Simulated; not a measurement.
Geometry relaxation, with input and output: K$_{8}$Nb$_{8}$O$_{24}$H (part 1 of 3)

- system: K$_{8}$Nb$_{8}$O$_{24}$H (defect cell, 41 atoms in the cell)
- method: DFT, PBEsol, PAW, plane waves

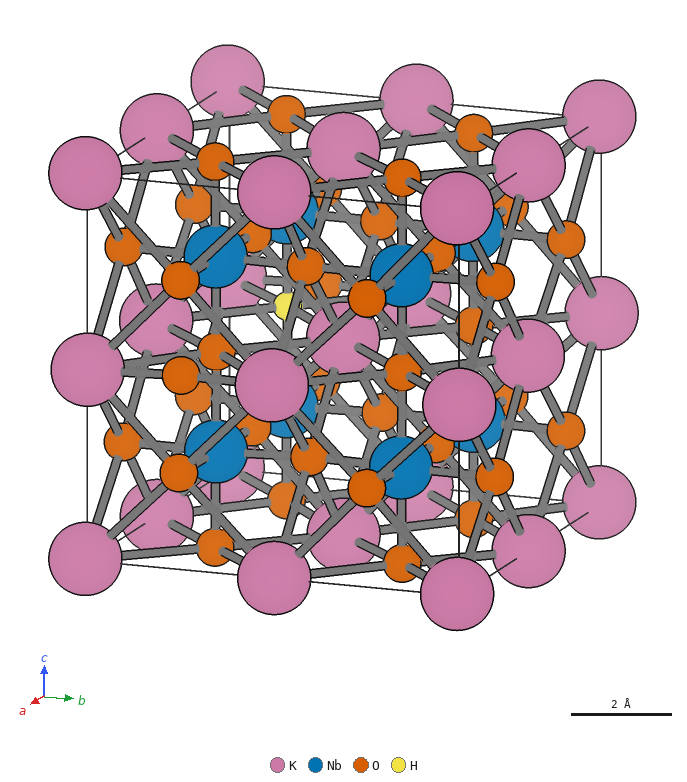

Figure 1. The starting structure (ball-and-stick view of the cell of the calculation, seen slightly off an axis).

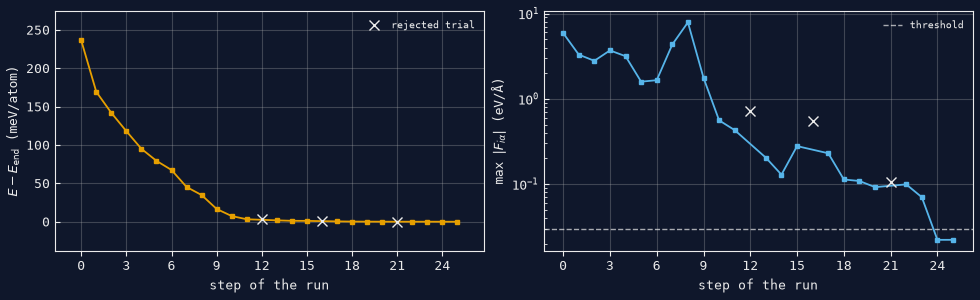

Figure 2. Progress of the relaxation, step by step (the first geometry is step 0 here and step 1 in the log).

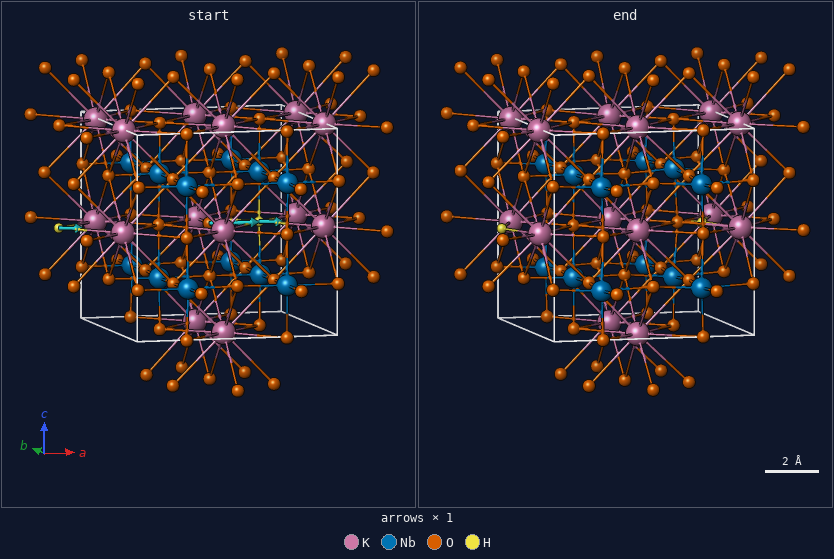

Figure 3. Before (left) and after (right) the relaxation, at one scale (ball-and-stick view of the cell of the calculation (origin shifted), with bonded neighbours outside it, seen slightly off an axis). The teal arrows give the displacements, at true length. After 25 geometry steps the energy has fallen by 236 meV per atom. Largest force component: 5.9 eV/Å at the start, 0.022 eV/Å at the end. The line search rejected the trial steps at points 12, 16, 21 (counted from 0) and went back. The largest move is that of O40, 2.04 Å. By element the largest moves are O 2.04 Å, H 1.05 Å, Nb 0.20 Å, K 0.15 Å. The cell stays as it was. Among the contacts that change: K6–O40 4.474 → 2.874 Å, K8–O40 4.421 → 2.828 Å, O40–H41 1.982 → 0.982 Å, K2–O40 2.006 → 2.951 Å. New bonds form: K6–O40 (4.47 → 2.87 Å), K8–O40 (4.42 → 2.83 Å), Nb9–O40 (2.88 → 2.10 Å), O40–H41 (1.98 → 0.98 Å). Among the angles that change: K2–O40–K4 177.4° → 85.7°, K6–H41–K8 90.5° → 132.3°, O24–Nb9–O28 178.2° → 170.4°. (Atoms are counted from 1 in the order of the input.)

The input and output of the run follow.

### Input file
```yaml
crystal:
  lattice:
    - [7.972960, 0.000000, 0.000000]
    - [0.000000, 7.972960, 0.000000]
    - [0.000000, 0.000000, 7.972960]
  atoms:
    - { symbol: K, position: [0.000502, 0.995138, 0.004515] }
    - { symbol: K, position: [0.999366, 0.000888, 0.495156], spin: 0.111 }
    - { symbol: K, position: [0.997417, 0.502044, 0.000169] }
    - { symbol: K, position: [0.002837, 0.497794, 0.500679], spin: 0.111 }
    - { symbol: K, position: [0.502845, 0.997111, 0.997552] }
    - { symbol: K, position: [0.497478, 0.993121, 0.502747] }
    - { symbol: K, position: [0.502249, 0.498959, 0.994594] }
    - { symbol: K, position: [0.497963, 0.495987, 0.501621] }
    - { symbol: Nb, position: [0.254758, 0.251008, 0.246536], spin: 0.111 }
    - { symbol: Nb, position: [0.249188, 0.249597, 0.747803], spin: 0.111 }
    - { symbol: Nb, position: [0.248417, 0.751321, 0.252412] }
    - { symbol: Nb, position: [0.250926, 0.749164, 0.747798] }
    - { symbol: Nb, position: [0.749416, 0.250699, 0.246565] }
    - { symbol: Nb, position: [0.751421, 0.250348, 0.752553] }
    - { symbol: Nb, position: [0.754420, 0.750257, 0.251560] }
    - { symbol: Nb, position: [0.747732, 0.749409, 0.748429] }
    - { symbol: O, position: [0.250113, 0.249038, 0.001943] }
    - { symbol: O, position: [0.248170, 0.752264, 0.998353] }
    - { symbol: O, position: [0.249203, 0.753453, 0.499832] }
    - { symbol: O, position: [0.752029, 0.248845, 0.998390] }
    - { symbol: O, position: [0.746721, 0.250385, 0.505046], spin: 0.111 }
    - { symbol: O, position: [0.747024, 0.750538, 0.000953] }
    - { symbol: O, position: [0.748063, 0.751607, 0.497598] }
    - { symbol: O, position: [0.001336, 0.246877, 0.250338], spin: 0.111 }
    - { symbol: O, position: [0.001806, 0.251715, 0.750466], spin: 0.111 }
    - { symbol: O, position: [0.000184, 0.752094, 0.256519] }
    - { symbol: O, position: [0.003404, 0.754196, 0.749358] }
    - { symbol: O, position: [0.497607, 0.251472, 0.249804] }
    - { symbol: O, position: [0.497224, 0.252533, 0.751131] }
    - { symbol: O, position: [0.502245, 0.746792, 0.252761] }
    - { symbol: O, position: [0.507446, 0.751010, 0.749271] }
    - { symbol: O, position: [0.253206, 0.002044, 0.250358] }
    - { symbol: O, position: [0.253330, 0.002346, 0.746173] }
    - { symbol: O, position: [0.250897, 0.503246, 0.251657] }
    - { symbol: O, position: [0.245791, 0.497666, 0.746839] }
    - { symbol: O, position: [0.749995, 0.000433, 0.248782] }
    - { symbol: O, position: [0.748327, 0.001986, 0.753983] }
    - { symbol: O, position: [0.750875, 0.502937, 0.255823] }
    - { symbol: O, position: [0.753852, 0.494413, 0.749845] }
    - { symbol: O, position: [0.999865, 0.252371, 0.503363], spin: 0.111 }
    - { symbol: H, position: [0.248438, 0.251391, 0.504603], spin: 0.111 }
  symmetry: { detect: false }
kpoints:
  mp_grid: { grid: [1, 1, 1], shift: [0.25, 0.25, 0.25] }
hamiltonian:
  xc: pbesol
magnetization:
  spin_polarized: true
scf:
  occupations: { method: fermi_dirac, width: 0.01 }
relax:
  f_tol: 0.03
  max_steps: 80
  escape_saddle: false
  adjacent_minimum: "off"
output:
  forces: true
  eigenvalues: true
  populations: true
```

Launched with:
```bash
dft run in.yaml --threads 8 --pin off --max-ram 13300MiB --runs-dir r --events-out ev --progress --plain
```

### Log
```
Pseudopotentials: kind: paw
Functional definition: PBEsol
  exchange = pbesol_x
  correlation = pbesol_c
Crystal: 41 atoms, lattice volume = 506.826 Å³
Basis set: ecut = 420 eV, 9843 PW (Γ), exchange–correlation on 108×108×108 points (8 copies of the dense FFT grid, shifted against one another)
Bands: 202, of which v1, the nominal top of the filled ones, is band 161 counted from 1 (160 counted from 0)
Symmetry: 1 space group operations
k-points: 1
Non-local potential: K, projectors of the file, l = 0: 3, l = 1: 2, l = 2: 2
Non-local potential: Nb, projectors of the file, l = 0: 3, l = 1: 2, l = 2: 2, l = 3: 1
Non-local potential: O, projectors of the file, l = 0: 2, l = 1: 2, l = 2: 1
Non-local potential: H, projectors of the file, l = 0: 2, l = 1: 1
PAW form: soft (Blöchl's): semilocal exchange-correlation on the pseudo side does not see the compensation charge
PAW frozen core: K, regenerated for the run's functional, and the local potential with it (the file was generated under x = pbe(κ = 0.804, μ = 0.2195149727645171), c = pbe(β = 0.06672455060314922))
PAW frozen core: Nb, regenerated for the run's functional, and the local potential with it (the file was generated under x = pbe(κ = 0.804, μ = 0.2195149727645171), c = pbe(β = 0.06672455060314922))
PAW frozen core: O, regenerated for the run's functional, and the local potential with it (the file was generated under x = pbe(κ = 0.804, μ = 0.2195149727645171), c = pbe(β = 0.06672455060314922))
PAW one-centre angular grid: K, 110 points (default); XC on 64 Gauss nodes
PAW one-centre angular grid: Nb, 590 points (default); XC on 64 Gauss nodes
PAW one-centre angular grid: O, 110 points (default); XC on 64 Gauss nodes
PAW one-centre angular grid: H, 110 points (default); XC on 64 Gauss nodes
Initial density: superposition of atomic densities (chi_scale 0.1, normalization cell, long waves kept (reshape's long-wave potential 0.14 eV rms))
Starting moments: Σ|m| = 0.999 μB on 9 of 41 sites
Initial wavefunctions: pseudopotential atomic-orbital guess
Functional: x = pbesol(κ = 0.804, μ = 0.12345679012345678), c = pbesol(β = 0.046)
SCF iter   1: F=—  HF=-61608.258762 eV  |F-HF|=—  |Δ(HF+E_count)|=         —  Δρ=4.05e-2 (↑4.05e-2 ↓3.99e-2)  dr2=4.71e1  dr2_m=7.66e-2  M=0.949 μB ∫|m|=1.087 μB  β_m=0.30  ethr=3.10e-3  ⟨swp⟩=6.0  Hψ=1668  notcnv=0  defer=16
Mixer restart at iter 1: flushing history
preconditioner: auto → Resta (q_TF=auto, 2.528 Å⁻¹)  ε∞=4.7  [insulator: Δε(μ)=0.073 eV  Ē_g=13.231 eV  σ=0.010 eV  W_gap=0.95  n_scr=146 (ndim 8)  ℏωp=25.6 eV  f_vac=0.000  D(μ)=4.98/eV (n_scr^D=18)  ε∞_Penn≈4.7]
spin=Collinear: Resta preconditioning applied to the charge; magnetization (m = ρ↑ − ρ↓) channel mixes plain (no charge-response kernel on spin).
SCF iter   2: F=—  HF=-61599.459685 eV  |F-HF|=—  |Δ(HF+E_count)|=    8.80e0  Δρ=2.61e-2 (↑2.42e-2 ↓2.61e-2)  dr2=1.55e1  dr2_m=5.03e-2  M=1.000 μB ∫|m|=1.052 μB  β_m=0.46  ethr=3.10e-3  ⟨swp⟩=2.0  Hψ=634  notcnv=0  defer=70
SCF iter   3: F=—  HF=-61598.841491 eV  |F-HF|=—  |Δ(HF+E_count)|=   6.18e-1  Δρ=1.35e-2 (↑1.35e-2 ↓1.09e-2)  dr2=2.81e0  dr2_m=2.15e-1  M=1.000 μB ∫|m|=1.129 μB  β_m=0.65  ethr=3.10e-3  ⟨swp⟩=2.0  Hψ=698  notcnv=0  defer=70
SCF iter   4: F=—  HF=-61599.717166 eV  |F-HF|=—  |Δ(HF+E_count)|=   8.76e-1  Δρ=6.27e-3 (↑5.56e-3 ↓6.27e-3)  dr2=5.42e-1  dr2_m=3.29e-2  M=1.000 μB ∫|m|=1.143 μB  β_m=0.66  ethr=8.75e-4  ⟨swp⟩=3.0  Hψ=686  notcnv=0  defer=70
SCF iter   5: F=—  HF=-61599.667398 eV  |F-HF|=—  |Δ(HF+E_count)|=   4.98e-2  Δρ=3.23e-3 (↑2.87e-3 ↓3.23e-3)  dr2=1.02e-1  dr2_m=1.77e-2  M=1.000 μB ∫|m|=1.164 μB  β_m=0.73  ethr=1.69e-4  ⟨swp⟩=2.0  Hψ=708  notcnv=0  defer=71
SCF iter   6: F=—  HF=-61599.691950 eV  |F-HF|=—  |Δ(HF+E_count)|=         —  Δρ=3.20e-3 (↑2.44e-3 ↓3.20e-3)  dr2=4.48e-2  dr2_m=2.63e-2  M=1.000 μB ∫|m|=1.330 μB  β_m=0.73  ethr=3.17e-5  ⟨swp⟩=2.0  Hψ=649  notcnv=0  defer=71
Mixer restart at iter 6: flushing history
SCF iter   7: F=—  HF=-61599.693874 eV  |F-HF|=—  |Δ(HF+E_count)|=   1.92e-3  Δρ=1.98e-3 (↑1.90e-3 ↓1.98e-3)  dr2=3.30e-2  dr2_m=8.96e-3  M=1.000 μB ∫|m|=1.416 μB  β_m=0.73  ethr=1.40e-5  ⟨swp⟩=2.5  Hψ=649  notcnv=0  defer=71
SCF iter   8: F=—  HF=-61599.689794 eV  |F-HF|=—  |Δ(HF+E_count)|=   4.08e-3  Δρ=1.14e-3 (↑1.14e-3 ↓1.14e-3)  dr2=1.11e-2  dr2_m=3.35e-3  M=1.000 μB ∫|m|=1.458 μB  β_m=0.75  ethr=1.03e-5  ⟨swp⟩=2.0  Hψ=672  notcnv=0  defer=71
SCF iter   9: F=—  HF=-61599.682349 eV  |F-HF|=—  |Δ(HF+E_count)|=   7.45e-3  Δρ=4.16e-4 (↑2.56e-4 ↓4.16e-4)  dr2=1.11e-3  dr2_m=2.87e-4  M=1.000 μB ∫|m|=1.516 μB  β_m=0.67  ethr=3.44e-6  ⟨swp⟩=2.0  Hψ=688  notcnv=0  defer=71
SCF iter  10: F=—  HF=-61599.682271 eV  |F-HF|=—  |Δ(HF+E_count)|=   7.80e-5  Δρ=9.62e-5 (↑8.28e-5 ↓9.62e-5)  dr2=6.31e-5  dr2_m=2.18e-5  M=1.000 μB ∫|m|=1.535 μB  β_m=0.75  ethr=3.45e-7  ⟨swp⟩=2.0  Hψ=651  notcnv=0  defer=71
SCF iter  11: F=—  HF=-61599.682286 eV  |F-HF|=—  |Δ(HF+E_count)|=   1.46e-5  Δρ=5.67e-5 (↑5.67e-5 ↓4.16e-5)  dr2=3.12e-5  dr2_m=4.66e-6  M=1.000 μB ∫|m|=1.539 μB  β_m=0.72  ethr=1.97e-8  ⟨swp⟩=2.0  Hψ=680  notcnv=0  defer=71
SCF iter  12: F=—  HF=-61599.682284 eV  |F-HF|=—  |Δ(HF+E_count)|=   1.09e-6  Δρ=4.14e-5 (↑1.36e-5 ↓4.14e-5)  dr2=1.60e-5  dr2_m=1.43e-6  M=1.000 μB ∫|m|=1.542 μB  β_m=0.75  ethr=7.01e-9  ⟨swp⟩=12.0  Hψ=2238  notcnv=0
SCF iter  13: F=-61599.682281 eV  HF=-61599.682284 eV  |F-HF|=2.77e-6  |Δ(HF+E_count)|=   5.35e-7  Δρ=1.61e-5 (↑7.74e-6 ↓1.61e-5)  dr2=3.21e-6  dr2_m=1.77e-7  M=1.000 μB ∫|m|=1.543 μB  ethr=4.97e-9  ⟨swp⟩=4.0  Hψ=1010  notcnv=0
SCF 1 converged in 13 iterations: F = -61599.682281 eV  dr2 = 3.21e-6
  greatest PAW one-centre occupation: 0.998 electrons in one spin orbital (limit 2), on the Nb atom at site 14 (counted from 0), in its partial waves of l = 0
relax step   1: F+E_penalty+E_count = -61599.68228117 eV  Δ(F+E_penalty+E_count) = +0.000e0 eV  max|allowed force component| = 5.909e0 eV/Å  Δτ_max = 0.0000 Å  (13 SCF iters, dr2 threshold 2.25e-5 eV, accepted)
Initial density: handed on by an earlier stage of this run
Starting moments: Σ|m| = 0.999 μB on 9 of 41 sites; this step starts from the density that it was given
Initial wavefunctions: those handed on with the density
iter 1 solved again at ethr=3.13e-4 eV; its pass at ethr=3.10e-3 eV (dr2=1.00e0 eV) is discarded
SCF iter   1: F=—  HF=-61602.400426 eV  |F-HF|=—  |Δ(HF+E_count)|=         —  Δρ=1.02e-2 (↑7.34e-3 ↓1.02e-2)  dr2=1.00e0  dr2_m=1.58e-1  M=1.000 μB ∫|m|=1.484 μB  β_m=0.30  ethr=3.13e-4  ⟨swp⟩=1.0  Hψ=1441  notcnv=0  defer=68
preconditioner: auto → Resta (q_TF=auto, 2.528 Å⁻¹)  ε∞=5.4  [insulator: Δε(μ)=0.370 eV  Ē_g=12.198 eV  σ=0.010 eV  W_gap=1.00  n_scr=146 (ndim 8)  ℏωp=25.6 eV  f_vac=0.012  D(μ)=0.00/eV (n_scr^D=0)  ε∞_Penn≈5.4]
spin=Collinear: Resta preconditioning applied to the charge; magnetization (m = ρ↑ − ρ↓) channel mixes plain (no charge-response kernel on spin).
SCF iter   2: F=—  HF=-61602.416070 eV  |F-HF|=—  |Δ(HF+E_count)|=   1.56e-2  Δρ=7.01e-3 (↑4.92e-3 ↓7.01e-3)  dr2=3.69e-1  dr2_m=9.06e-2  M=1.000 μB ∫|m|=1.441 μB  β_m=0.53  ethr=3.13e-4  ⟨swp⟩=2.0  Hψ=611  notcnv=0  defer=71
SCF iter   3: F=—  HF=-61602.428359 eV  |F-HF|=—  |Δ(HF+E_count)|=   1.23e-2  Δρ=2.21e-3 (↑1.69e-3 ↓2.21e-3)  dr2=4.00e-2  dr2_m=9.54e-3  M=1.000 μB ∫|m|=1.355 μB  β_m=0.57  ethr=1.15e-4  ⟨swp⟩=2.5  Hψ=699  notcnv=0  defer=69
SCF iter   4: F=—  HF=-61602.427531 eV  |F-HF|=—  |Δ(HF+E_count)|=   8.28e-4  Δρ=8.53e-4 (↑7.16e-4 ↓8.53e-4)  dr2=5.44e-3  dr2_m=1.45e-3  M=1.000 μB ∫|m|=1.321 μB  β_m=0.62  ethr=1.25e-5  ⟨swp⟩=2.0  Hψ=641  notcnv=0  defer=69
relax step   2: F+E_penalty+E_count = -61602.42738168 eV  Δ(F+E_penalty+E_count) = -2.745e0 eV  max|allowed force component| = 3.302e0 eV/Å  Δτ_max = 0.1901 Å  (7 SCF iters, dr2 threshold 1.00e-4 eV, accepted)
preconditioner: auto → Resta (q_TF=auto, 2.528 Å⁻¹)  ε∞=5.4  [insulator: Δε(μ)=0.745 eV  Ē_g=12.191 eV  σ=0.010 eV  W_gap=1.00  n_scr=146 (ndim 8)  ℏωp=25.6 eV  f_vac=0.012  D(μ)=0.00/eV (n_scr^D=0)  ε∞_Penn≈5.4]
spin=Collinear: Resta preconditioning applied to the charge; magnetization (m = ρ↑ − ρ↓) channel mixes plain (no charge-response kernel on spin).
relax step   3: F+E_penalty+E_count = -61603.55100702 eV  Δ(F+E_penalty+E_count) = -1.124e0 eV  max|allowed force component| = 2.792e0 eV/Å  Δτ_max = 0.1950 Å  (7 SCF iters, dr2 threshold 1.00e-4 eV, accepted)
preconditioner: auto → Resta (q_TF=auto, 2.528 Å⁻¹)  ε∞=5.4  [insulator: Δε(μ)=0.802 eV  Ē_g=12.214 eV  σ=0.010 eV  W_gap=1.00  n_scr=146 (ndim 8)  ℏωp=25.6 eV  f_vac=0.012  D(μ)=0.00/eV (n_scr^D=0)  ε∞_Penn≈5.4]
spin=Collinear: Resta preconditioning applied to the charge; magnetization (m = ρ↑ − ρ↓) channel mixes plain (no charge-response kernel on spin).
relax step   4: F+E_penalty+E_count = -61604.53162797 eV  Δ(F+E_penalty+E_count) = -9.806e-1 eV  max|allowed force component| = 3.698e0 eV/Å  Δτ_max = 0.1953 Å  (7 SCF iters, dr2 threshold 1.00e-4 eV, accepted)
preconditioner: auto → Resta (q_TF=auto, 2.528 Å⁻¹)  ε∞=5.4  [insulator: Δε(μ)=0.778 eV  Ē_g=12.258 eV  σ=0.010 eV  W_gap=1.00  n_scr=146 (ndim 8)  ℏωp=25.6 eV  f_vac=0.011  D(μ)=0.00/eV (n_scr^D=0)  ε∞_Penn≈5.4]
spin=Collinear: Resta preconditioning applied to the charge; magnetization (m = ρ↑ − ρ↓) channel mixes plain (no charge-response kernel on spin).
```

The PBEsol relaxation behind this (41 atoms in its input) took 93 s (wall time) on 8 threads of Intel Xeon 6975P-C. The host was shared, so the time is rough. The program was a development build.
